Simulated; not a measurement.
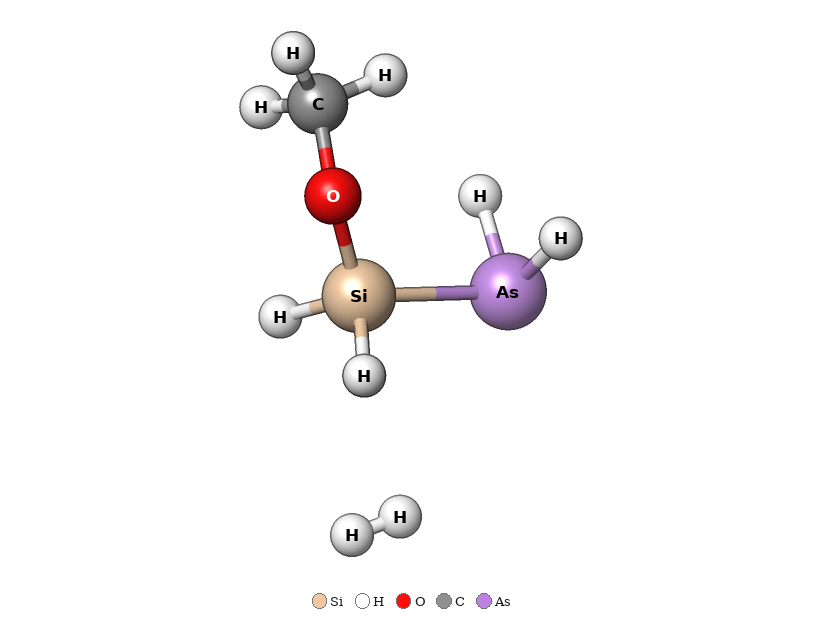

The geometry was computed by an optimisation with PBE0-D4/def2-TZVP. No frequency run is at hand to confirm it as a minimum. Method: RKS B3LYP-D4/6-31G.

Predict the main results.

The species is CH9AsOSi.
- dispersion correction: −41.7 kJ/mol

A run of the B3LYP-D4/6-31G calculation behind this (13 atoms in its input) needed 0.65 s of wall time on 8 threads of Arm Neoverse V1. The host was shared, so the time is rough. The program was a development build.
